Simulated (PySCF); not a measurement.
NMR shielding calculation, with input and output: C7H9ClSSi

System: C7H9ClSSi.
Method: GIAO PBE0/pcSseg-1 NMR shielding, non-relativistic, gas phase (PySCF 2.14.0).

The geometry comes from this level: GFN2-xTB. It belongs to a series of runs on one base structure; here: H on Si replaced by 2-thienyl. Figures and captions count atoms from 1; the log counts them from 0 in places.

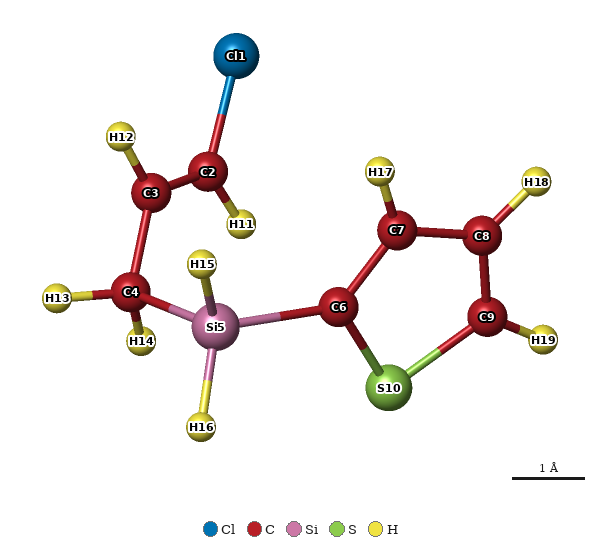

*The structure (ball-and-stick view, seen at a tilt; atoms are numbered from 1 in the order of the input).*

The input
```
{"job": {"kind": "nmr", "xc": "PBE0", "basis": "pcSseg-1"}, "charge": 0, "multiplicity": 1}
Cl    -1.998845     2.442344    -1.502827
C     -1.572354     0.778405    -1.359981
C     -2.119111    -0.025233    -0.462686
C     -1.706909    -1.439901    -0.278389
Si    -0.409031    -1.540037     1.135011
C      0.967578    -0.375463     0.629182
C      1.183866     0.916950     1.010643
C      2.257449     1.538772     0.339562
C      2.853705     0.711821    -0.556655
S      2.114046    -0.836826    -0.591951
H     -0.819099     0.465702    -2.066015
H     -2.864125     0.357048     0.220148
H     -2.572450    -2.054987    -0.039940
H     -1.261672    -1.823901    -1.195964
H     -0.982656    -1.065735     2.396370
H      0.082064    -2.915289     1.248205
H      0.584524     1.409086     1.755991
H      2.567559     2.553747     0.513916
H      3.685657     0.912747    -1.202083
```

The first line tells a small driver script what to run in PySCF; the rest is the geometry in Å.

Machine: 1 CPU thread, shared host.

Launched with:
```bash
OMP_NUM_THREADS=1 python <driver script> task.json out
```

The program's output
```
coarse grid: 18056 points
cycle   1  E = -1419.0862919579  dE =  1.516e+00  |g| = 4.402e-01  |ddm| = 4.297e+00
cycle   2  E = -1419.0510439684  dE =  3.525e-02  |g| = 5.672e-01  |ddm| = 9.934e-01
cycle   3  E = -1419.1342752024  dE = -8.323e-02  |g| = 1.119e-01  |ddm| = 6.795e-01
cycle   4  E = -1419.1375611647  dE = -3.286e-03  |g| = 3.789e-02  |ddm| = 1.680e-01
cycle   5  E = -1419.1378945251  dE = -3.334e-04  |g| = 1.328e-02  |ddm| = 4.659e-02
cycle   6  E = -1419.1379363121  dE = -4.179e-05  |g| = 4.684e-03  |ddm| = 1.726e-02
cycle   7  E = -1419.1379412026  dE = -4.891e-06  |g| = 1.780e-03  |ddm| = 5.730e-03
final grid: 162224 points
cycle   8  E = -1419.1987525050  dE = -3.982e-05  |g| = 1.066e-02  |ddm| = 3.998e-02
cycle   9  E = -1419.1987157973  dE =  3.671e-05  |g| = 1.567e-02  |ddm| = 2.662e-02
cycle  10  E = -1419.1987803938  dE = -6.460e-05  |g| = 2.091e-03  |ddm| = 1.800e-02
cycle  11  E = -1419.1987814688  dE = -1.075e-06  |g| = 6.501e-04  |ddm| = 2.591e-03
cycle  12  E = -1419.1987815780  dE = -1.092e-07  |g| = 1.239e-04  |ddm| = 7.269e-04
cycle  13  E = -1419.1987815811  dE = -3.023e-09  |g| = 6.450e-05  |ddm| = 1.982e-04
cycle  14  E = -1419.1987815821  dE = -1.035e-09  |g| = 1.873e-05  |ddm| = 7.847e-05
cycle  15  E = -1419.1987815822  dE = -9.004e-11  |g| = 4.145e-06  |ddm| = 2.350e-05
```

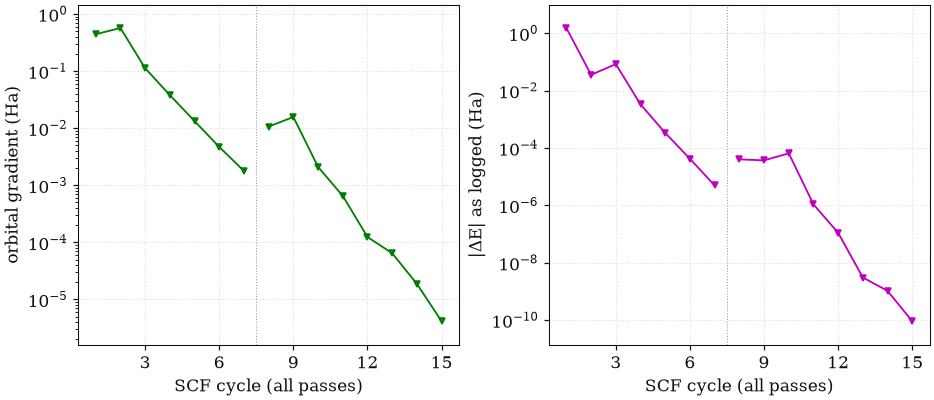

*Convergence of the self-consistent field: orbital gradient and size of the energy change against the SCF cycle. The dotted line marks the change from a coarse to the final integration grid.*

The first 7 cycles use a coarse grid, the final grid takes over at cycle 8, and the field converges after 15 cycles in all.

```
converged SCF energy = -1419.1987815822

GIAO shielding tensors (ppm)
atom      isotropic    diamagn.    paramagn.     s11        s22        s33       span
  0 Cl     749.345    1146.407    -397.062    542.678    704.124   1001.233    458.555
  1 C       57.435     253.761    -196.326    -41.721     92.038    121.988    163.709
  2 C       51.305     258.105    -206.801    -58.970     65.259    147.624    206.594
  3 C      164.591     253.282     -88.690    149.101    167.651    177.022     27.921
  4 Si     398.311     881.104    -482.793    366.347    404.294    424.292     57.945
  5 C       47.529     264.184    -216.656    -29.914     18.161    154.339    184.253
  6 C       42.048     250.899    -208.850    -50.091     31.575    144.661    194.751
  7 C       54.622     254.288    -199.665    -28.278     41.223    150.922    179.199
  8 C       45.160     263.336    -218.176    -46.566     38.636    143.411    189.977
  9 S      247.296    1058.329    -811.033     91.021    268.431    382.437    291.416
 10 H       26.726      32.012      -5.286     24.071     25.673     30.433      6.362
 11 H       25.883      32.256      -6.374     22.650     26.232     28.766      6.116
 12 H       29.915      29.175       0.741     25.236     27.490     37.020     11.784
 13 H       29.994      31.785      -1.791     27.492     27.777     34.714      7.222
 14 H       27.046      29.896      -2.850     23.571     25.065     32.502      8.932
 15 H       26.768      28.978      -2.210     22.748     25.202     32.355      9.607
 16 H       24.282      32.867      -8.585     21.887     22.985     27.973      6.086
 17 H       24.359      30.494      -6.135     21.430     24.756     26.890      5.460
 18 H       24.132      30.929      -6.797     21.407     23.630     27.358      5.951
```

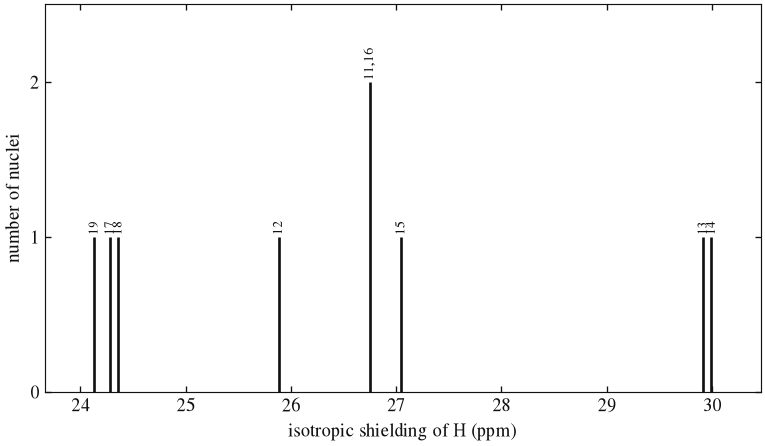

*Isotropic shieldings of the hydrogen nuclei in this fixed geometry, labelled by atom number; shielding grows to the right, so chemical shift grows to the left.*

The least shielded is H19 (24.1 ppm), the most shielded H14 (30.0 ppm).

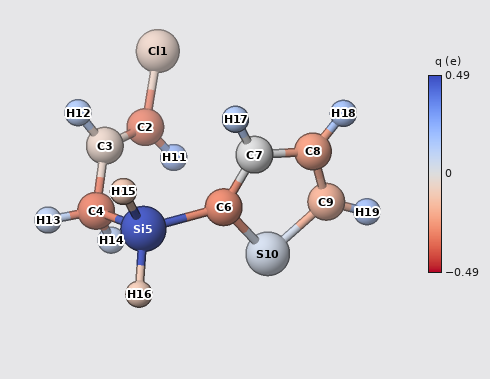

*ESP-fitted charges, as the colour of each atom (ball-and-stick view, seen at a tilt; atoms are numbered from 1 in the order of the input).*

By element: Cl −0.07, C −0.31 to 0.00, Si +0.47, S +0.05 and H −0.10 to +0.25 e.

Results in brief

| quantity | value |
| --- | --- |
| outcome | converged |
| total energy | −1419.198782 hartree |
| HOMO | −6.85 eV |
| LUMO | −0.84 eV |
| dipole moment | 1.20 D |
| isotropic shielding, Cl | 749.3 ppm |
| isotropic shielding, C | 42.0 to 164.6 ppm |
| isotropic shielding, Si | 398.3 ppm |
| isotropic shielding, S | 247.3 ppm |
| isotropic shielding, H | 24.1 to 30.0 ppm |
| wall time | 61 s |
| peak memory | 1 GiB |

Hardware used: one thread of Intel Xeon at 2.6 GHz. The machine was shared with other jobs.
